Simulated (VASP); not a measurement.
## Run report: Mg$_{2}$Si, single-point calculation

System: Mg$_{2}$Si (Fm-3m, 3 atoms in the cell).
Method: DFT, plane waves, PAW, settings varied from a PBE run (VASP 6.6.1).

The structure was built on a prototype by a generator. The geometry comes from this level: r2SCAN (a point of a series of strains).

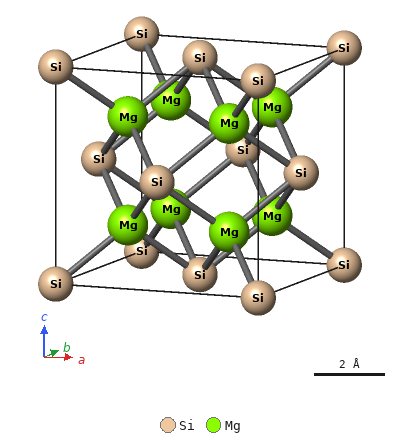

The structure as given in the input (ball-and-stick view of the cell 4 times as large as that of the calculation, set on its symmetry axes, seen slightly off an axis). Near neighbours in the crystal (not all of them lie inside the picture): Si has 8 Mg at 2.74 Å; Mg has 4 Si at 2.74 Å.

INCAR
```
SIGMA = 0.020000
EDIFF = 1.00e-07
GGA = PE
PREC = Accurate
IBRION = -1
ISIF = 2
ISMEAR = -1
NBANDS = 11
NELM = 120
NSW = 0
LASPH = .TRUE.
LCHARG = .FALSE.
LWAVE = .FALSE.
LREAL = .FALSE.
ENCUT = 600
```

KPOINTS
```
KPOINTS created by Atomic Simulation Environment
0
Gamma
8 8 8
0 0 0
```

POSCAR
```
Si Mg
 1.0000000000000000
     0.0000000000000000    3.1689631854572040    3.1689631854572040
     3.1689631854572040    0.0000000000000000    3.1689631854572040
     3.1689631854572040    3.1689631854572040    0.0000000000000000
 Si  Mg
   1   2
Cartesian
 -0.0000000000000000 -0.0000000000000000  0.0000000000000000
  1.5844815927286025  1.5844815927286025  1.5844815927286025
  4.7534447781858065  4.7534447781858056  4.7534447781858056
```

Launch command:
```bash
mpirun -np 1 vasp_std
```

OSZICAR
```
N       E                     dE             d eps       ncg     rms          rms(c)
DAV:   1     0.513414753446E+01    0.51341E+01   -0.30057E+03   638   0.602E+02
DAV:   2    -0.884131934611E+01   -0.13975E+02   -0.13096E+02   827   0.688E+01
DAV:   3    -0.946352708469E+01   -0.62221E+00   -0.61964E+00   826   0.114E+01
DAV:   4    -0.946831049851E+01   -0.47834E-02   -0.47830E-02   760   0.122E+00
DAV:   5    -0.946835871024E+01   -0.48212E-04   -0.48211E-04   777   0.122E-01    0.351E+00
DAV:   6    -0.898008942245E+01    0.48827E+00   -0.10090E+00   689   0.336E+00    0.193E+00
DAV:   7    -0.891308592642E+01    0.67003E-01   -0.36655E-01   740   0.218E+00    0.929E-01
DAV:   8    -0.891309339460E+01   -0.74682E-05   -0.13827E-02   694   0.600E-01    0.255E-01
DAV:   9    -0.891296407195E+01    0.12932E-03   -0.49593E-04   748   0.102E-01    0.132E-01
DAV:  10    -0.891303963523E+01   -0.75563E-04   -0.18070E-04   701   0.600E-02    0.487E-02
DAV:  11    -0.891303181989E+01    0.78153E-05   -0.15613E-05   750   0.150E-02    0.199E-02
DAV:  12    -0.891303108682E+01    0.73308E-06   -0.87526E-06   710   0.116E-02    0.331E-03
DAV:  13    -0.891303111998E+01   -0.33165E-07   -0.23313E-07   704   0.264E-03
   1 F= -.89130311E+01 E0= -.89130216E+01  d E =-.191258E-04
```

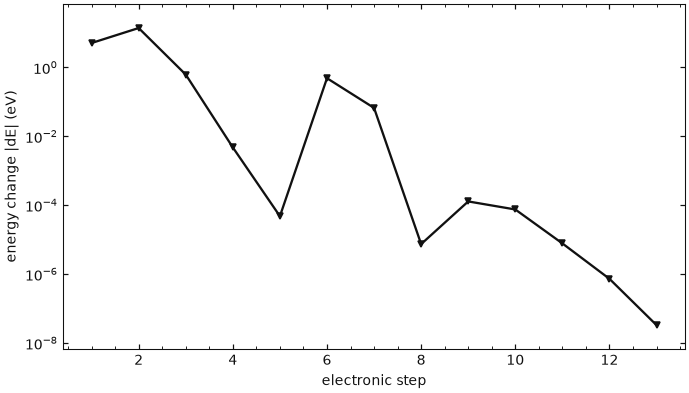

Convergence of the self-consistent field: energy change |dE| against the electronic step. It takes 13 electronic steps. The density is held fixed in the first few steps, and dE rises again when its update begins.

Parts of OUTCAR
```
k-points           NKPTS =     29   k-points in BZ     NKDIM =     29   number of bands    NBANDS=     11

   NELECT =       8.0000    total number of electrons

   dimension x,y,z NGX =    36 NGY =   36 NGZ =   36
   dimension x,y,z NGXF=    72 NGYF=   72 NGZF=   72

  energy-cutoff  :      600.00
  volume of cell :       63.65
      direct lattice vectors                 reciprocal lattice vectors
     0.000000000  3.168963185  3.168963185    -0.157780312  0.157780312  0.157780312
     3.168963185  0.000000000  3.168963185     0.157780312 -0.157780312  0.157780312
     3.168963185  3.168963185  0.000000000     0.157780312  0.157780312 -0.157780312

 k-points in reciprocal lattice and weights: KPOINTS created by Atomic Simulation Env
   0.00000000  0.00000000  0.00000000       0.002
   0.12500000  0.00000000  0.00000000       0.016
   0.25000000  0.00000000  0.00000000       0.016
   0.37500000  0.00000000  0.00000000       0.016
   0.50000000  0.00000000  0.00000000       0.008
   0.12500000  0.12500000  0.00000000       0.012
   0.25000000  0.12500000  0.00000000       0.047
   0.37500000  0.12500000  0.00000000       0.047
   0.50000000  0.12500000  0.00000000       0.047
  -0.37500000  0.12500000  0.00000000       0.047
  -0.25000000  0.12500000  0.00000000       0.047
  -0.12500000  0.12500000  0.00000000       0.023
   0.25000000  0.25000000  0.00000000       0.012
   0.37500000  0.25000000  0.00000000       0.047
   0.50000000  0.25000000  0.00000000       0.047
  -0.37500000  0.25000000  0.00000000       0.047
  -0.25000000  0.25000000  0.00000000       0.023
   0.37500000  0.37500000  0.00000000       0.012
   0.50000000  0.37500000  0.00000000       0.047
  -0.37500000  0.37500000  0.00000000       0.023
   0.50000000  0.50000000  0.00000000       0.006
   0.37500000  0.25000000  0.12500000       0.047
   0.50000000  0.25000000  0.12500000       0.094
  -0.37500000  0.25000000  0.12500000       0.047
   0.50000000  0.37500000  0.12500000       0.047
  -0.37500000  0.37500000  0.12500000       0.094
  -0.25000000  0.37500000  0.12500000       0.047
  -0.37500000  0.50000000  0.12500000       0.023
  -0.25000000  0.50000000  0.25000000       0.012

 E-fermi :   3.7346

 k-point     1 :       0.0000    0.0000    0.0000
  band No.  band energies     occupation
      1      -5.5029      2.00000
      2       3.6345      1.98667
      3       3.6345      1.98667
      4       3.6345      1.98667
      5       5.5475      0.00000
      6       6.2114      0.00000
      7       6.2114      0.00000
      8       6.2114      0.00000
      9       9.2853      0.00000
     10       9.2853      0.00000
     11      10.1756      0.00000

 k-point     2 :       0.1250    0.0000    0.0000
  band No.  band energies     occupation
      1      -5.3619      2.00000
      2       2.4853      2.00000
      3       3.4793      1.99999
      4       3.4793      1.99999
      5       5.7029      0.00000
      6       6.4858      0.00000
      7       6.4858      0.00000
      8       6.9531      0.00000
      9       8.6939      0.00000
     10       8.6939      0.00000
     11      10.4275      0.00000

 k-point     3 :       0.2500    0.0000    0.0000
  band No.  band energies     occupation
      1      -4.9605      2.00000
      2       0.8406      2.00000
      3       3.2025      2.00000
      4       3.2025      2.00000
      5       5.3182      0.00000
      6       6.6608      0.00000
      7       6.6608      0.00000
      8       8.4972      0.00000
      9       8.6853      0.00000
     10       8.6853      0.00000
     11       9.8647      0.00000

 k-point     4 :       0.3750    0.0000    0.0000
  band No.  band energies     occupation
      1      -4.4025      2.00000
      2      -0.5274      2.00000
      3       3.0012      2.00000
      4       3.0012      2.00000
      5       5.0223      0.00000
      6       6.3500      0.00000
      7       6.3500      0.00000
      8       8.8066      0.00000
      9       9.9258      0.00000
     10       9.9258      0.00000
     11      10.7796      0.00000

 k-point     5 :       0.5000    0.0000    0.0000
  band No.  band energies     occupation
      1      -4.0674      2.00000
      2      -1.1397      2.00000
      3       2.9316      2.00000
      4       2.9316      2.00000
      5       4.9197      0.00000
      6       6.1927      0.00000
      7       6.1927      0.00000
      8       8.6625      0.00000
      9      11.6467      0.00000
     10      11.6467      0.00000
     11      11.8787      0.00000

 k-point     6 :       0.1250    0.1250    0.0000
  band No.  band energies     occupation
      1      -5.3147      2.00000
      2       2.6492      2.00000
      3       3.1300      2.00000
      4       3.1300      2.00000
      5       5.7014      0.00000
      6       6.4676      0.00000
      7       6.9754      0.00000
      8       6.9754      0.00000
      9       7.9182      0.00000
     10       9.5132      0.00000
     11      11.0647      0.00000

 k-point     7 :       0.2500    0.1250    0.0000
  band No.  band energies     occupation
      1      -4.9985      2.00000
      2       1.3555      2.00000
      3       2.7880      2.00000
      4       2.8431      2.00000
      5       5.6260      0.00000
      6       6.5289      0.00000
      7       6.9042      0.00000
      8       7.4401      0.00000
      9       8.8946      0.00000
     10       9.5368      0.00000
     11      10.8265      0.00000

 k-point     8 :       0.3750    0.1250    0.0000
  band No.  band energies     occupation
      1      -4.4803      2.00000
      2      -0.0441      2.00000
      3       2.4249      2.00000
      4       2.6163      2.00000
      5       5.4096      0.00000
      6       6.4872      0.00000
      7       7.1698      0.00000
      8       7.5414      0.00000
      9       9.9860      0.00000
     10      10.5269      0.00000
     11      10.9834      0.00000

 k-point     9 :       0.5000    0.1250    0.0000
  band No.  band energies     occupation
      1      -4.0158      2.00000
      2      -0.9381      2.00000
      3       2.0893      2.00000
      4       2.6525      2.00000
      5       5.3159      0.00000
      6       6.2894      0.00000
      7       6.7776      0.00000
      8       8.9526      0.00000
      9      10.0227      0.00000
     10      11.4943      0.00000
     11      12.0419      0.00000

 k-point    10 :      -0.3750    0.1250    0.0000
  band No.  band energies     occupation
      1      -4.1348      2.00000
      2      -0.7273      2.00000
      3       1.9421      2.00000
      4       2.8777      2.00000
      5       5.4962      0.00000
      6       6.3384      0.00000
      7       6.6306      0.00000
      8       9.1556      0.00000
      9       9.5523      0.00000
     10      10.6725      0.00000
     11      11.5742      0.00000

 k-point    11 :      -0.2500    0.1250    0.0000
  band No.  band energies     occupation
      1      -4.6692      2.00000
      2       0.3987      2.00000
      3       2.0456      2.00000
      4       3.2214      2.00000
      5       5.8495      0.00000
      6       6.6515      0.00000
      7       6.7551      0.00000
      8       8.0680      0.00000
      9       8.0861      0.00000
     10      10.6605      0.00000
     11      10.9910      0.00000

 k-point    12 :      -0.1250    0.1250    0.0000
  band No.  band energies     occupation
      1      -5.1332      2.00000
      2       1.7179      2.00000
      3       2.5570      2.00000
      4       3.5160      1.99996
      5       6.1309      0.00000
      6       6.5396      0.00000
      7       6.6095      0.00000
      8       7.4910      0.00000
      9       7.8264      0.00000
     10       9.3588      0.00000
     11      11.1857      0.00000

 k-point    13 :       0.2500    0.2500    0.0000
  band No.  band energies     occupation
      1      -4.7752      2.00000
      2       1.2164      2.00000
      3       2.3767      2.00000
      4       2.3767      2.00000
      5       4.8651      0.00000
      6       5.4237      0.00000
      7       8.4493      0.00000
      8       8.4493      0.00000
      9       9.0734      0.00000
     10      10.1958      0.00000
     11      12.4383      0.00000

 k-point    14 :       0.3750    0.2500    0.0000
  band No.  band energies     occupation
      1      -4.3364      2.00000
      2       0.3236      2.00000
      3       1.7656      2.00000
      4       2.1535      2.00000
      5       4.7326      0.00000
      6       5.4569      0.00000
      7       8.3767      0.00000
      8       8.6141      0.00000
      9      10.8364      0.00000
     10      11.0953      0.00000
     11      12.2545      0.00000

 k-point    15 :       0.5000    0.2500    0.0000
  band No.  band energies     occupation
      1      -3.8582      2.00000
      2      -0.4728      2.00000
      3       1.0430      2.00000
      4       2.1668      2.00000
      5       4.6375      0.00000
      6       6.8026      0.00000
      7       8.1553      0.00000
      8       8.1742      0.00000
      9      11.1902      0.00000
     10      11.5160      0.00000
     11      12.6917      0.00000

 k-point    16 :      -0.3750    0.2500    0.0000
  band No.  band energies     occupation
      1      -3.7769      2.00000
      2      -0.5476      2.00000
      3       0.6334      2.00000
      4       2.4115      2.00000
      5       4.8928      0.00000
      6       7.7064      0.00000
      7       7.8557      0.00000
      8       8.7585      0.00000
      9       9.4618      0.00000
     10       9.9573      0.00000
     11      12.3195      0.00000

 k-point    17 :      -0.2500    0.2500    0.0000
  band No.  band energies     occupation
      1      -4.1957      2.00000
      2       0.0427      2.00000
      3       0.8302      2.00000
      4       2.8279      2.00000
      5       5.4505      0.00000
      6       7.7528      0.00000
      7       7.8020      0.00000
      8       7.8198      0.00000
      9       7.8648      0.00000
     10      11.2960      0.00000
     11      12.4762      0.00000

 k-point    18 :       0.3750    0.3750    0.0000
  band No.  band energies     occupation
      1      -4.0039      2.00000
      2      -0.1143      2.00000
      3       1.8615      2.00000
      4       1.8615      2.00000
      5       4.2385      0.00000
      6       4.2655      0.00000
      7      10.0709      0.00000
      8      10.0709      0.00000
      9      11.1599      0.00000
     10      11.3297      0.00000
     11      13.6252      0.00000

 k-point    19 :       0.5000    0.3750    0.0000
  band No.  band energies     occupation
      1      -3.6327      2.00000
      2      -0.5418      2.00000
      3       1.1135      2.00000
      4       1.8097      2.00000
      5       4.1051      0.00000
      6       4.9635      0.00000
      7      10.0109      0.00000
      8      10.1103      0.00000
      9      11.7692      0.00000
     10      11.7699      0.00000
     11      12.9642      0.00000

 k-point    20 :      -0.3750    0.3750    0.0000
  band No.  band energies     occupation
      1      -3.5280      2.00000
      2      -0.3849      2.00000
      3       0.1832      2.00000
      4       2.0057      2.00000
      5       4.3360      0.00000
      6       6.6273      0.00000
      7       9.5027      0.00000
      8       9.7454      0.00000
      9       9.7663      0.00000
     10      10.0106      0.00000
     11      14.2664      0.00000

 k-point    21 :       0.5000    0.5000    0.0000
  band No.  band energies     occupation
      1      -3.5061      2.00000
      2      -0.8091      2.00000
      3       1.6835      2.00000
      4       1.6835      2.00000
      5       3.8344      0.01351
      6       4.0549      0.00000
      7      11.5989      0.00000
      8      11.5989      0.00000
      9      12.0587      0.00000
     10      12.0587      0.00000
     11      12.5336      0.00000

 k-point    22 :       0.3750    0.2500    0.1250
  band No.  band energies     occupation
      1      -4.6183      2.00000
      2       0.6960      2.00000
      3       1.7282      2.00000
      4       2.7251      2.00000
      5       5.8636      0.00000
      6       6.1082      0.00000
      7       6.8553      0.00000
      8       8.2428      0.00000
      9       8.9658      0.00000
     10      11.1678      0.00000
     11      12.0941      0.00000

 k-point    23 :       0.5000    0.2500    0.1250
  band No.  band energies     occupation
      1      -4.1022      2.00000
      2      -0.2486      2.00000
      3       1.2400      2.00000
      4       2.3407      2.00000
      5       5.7858      0.00000
      6       6.3140      0.00000
      7       7.2869      0.00000
      8       8.2898      0.00000
      9      10.0295      0.00000
     10      11.4000      0.00000
     11      11.8804      0.00000

 k-point    24 :      -0.3750    0.2500    0.1250
  band No.  band energies     occupation
      1      -3.8045      2.00000
      2      -0.7527      2.00000
      3       1.1433      2.00000
      4       2.1605      2.00000
      5       5.7950      0.00000
      6       6.0511      0.00000
      7       8.1604      0.00000
      8       8.7112      0.00000
      9       9.5024      0.00000
     10      11.1531      0.00000
     11      12.4404      0.00000

 k-point    25 :       0.5000    0.3750    0.1250
  band No.  band energies     occupation
      1      -3.9078      2.00000
      2      -0.1499      2.00000
      3       1.1671      2.00000
      4       1.6830      2.00000
      5       5.1217      0.00000
      6       5.3335      0.00000
      7       8.0668      0.00000
      8      10.0551      0.00000
      9      10.7557      0.00000
     10      11.6467      0.00000
     11      13.3209      0.00000

 k-point    26 :      -0.3750    0.3750    0.1250
  band No.  band energies     occupation
      1      -3.5826      2.00000
      2      -0.3611      2.00000
      3       0.4374      2.00000
      4       1.5215      2.00000
      5       5.2838      0.00000
      6       6.7270      0.00000
      7       7.6757      0.00000
      8       9.2337      0.00000
      9      10.2093      0.00000
     10      11.9031      0.00000
     11      12.8172      0.00000

 k-point    27 :      -0.2500    0.3750    0.1250
  band No.  band energies     occupation
      1      -3.6931      2.00000
      2      -0.1807      2.00000
      3       0.2320      2.00000
      4       1.8167      2.00000
      5       5.6591      0.00000
      6       7.1522      0.00000
      7       7.3711      0.00000
      8       8.9003      0.00000
      9       9.9426      0.00000
     10      10.4197      0.00000
     11      13.5835      0.00000

 k-point    28 :      -0.3750    0.5000    0.1250
  band No.  band energies     occupation
      1      -3.4821      2.00000
      2      -0.5961      2.00000
      3       0.9736      2.00000
      4       1.2611      2.00000
      5       4.8053      0.00000
      6       5.1448      0.00000
      7       9.5263      0.00000
      8       9.6669      0.00000
      9      11.7469      0.00000
     10      12.0876      0.00000
     11      12.5047      0.00000

 k-point    29 :      -0.2500    0.5000    0.2500
  band No.  band energies     occupation
      1      -3.4572      2.00000
      2       0.0267      2.00000
      3       0.0267      2.00000
      4       0.9658      2.00000
      5       6.3083      0.00000
      6       7.2182      0.00000
      7       7.2182      0.00000
      8       7.5574      0.00000
      9      12.1179      0.00000
     10      12.1239      0.00000
     11      12.1239      0.00000

  Total        0.2280455      0.2280455      0.2280455      0.0000000      0.0000000     -0.0000000
  in kB        5.7405103      5.7405103      5.7405103      0.0000000      0.0000000     -0.0000000
  external PRESSURE =       5.7405103 kB  Pullay stress =       0.0000000 kB

 POSITION                                       TOTAL-FORCE (eV/Angst)
 -----------------------------------------------------------------------------------
      0.00000      0.00000      0.00000        -0.000000     -0.000000      0.000000
      1.58448      1.58448      1.58448        -0.000000      0.000000     -0.000000
      4.75344      4.75344      4.75344         0.000000      0.000000      0.000000
 -----------------------------------------------------------------------------------
    total drift:                               -0.000000     -0.000000     -0.000000

  FREE ENERGIE OF THE ION-ELECTRON SYSTEM (eV)
  ---------------------------------------------------
  free  energy   TOTEN  =        -8.9130311200 eV

  energy  without entropy=       -8.9130119941  energy(sigma->0) =       -8.91302156
```

Key numbers

```tsv
quantity	value
outcome	converged
space group (tolerance 0.01 Å)	Fm-3m (225)
electrons treated	8
free energy	−8.9130 eV
Fermi energy	3.735 eV
band gap	0.20 eV
pressure	0.57 GPa
largest force (length of the vector)	under 0.001 eV/Å
hardware	1 CPU thread, shared host
wall time	25 s
peak memory	0.2 GiB
```

Settings chosen away from the usual ones: ENCUT = 600.

Hardware: one MPI rank of Intel Xeon Platinum 8488C. The machine was shared with other jobs.
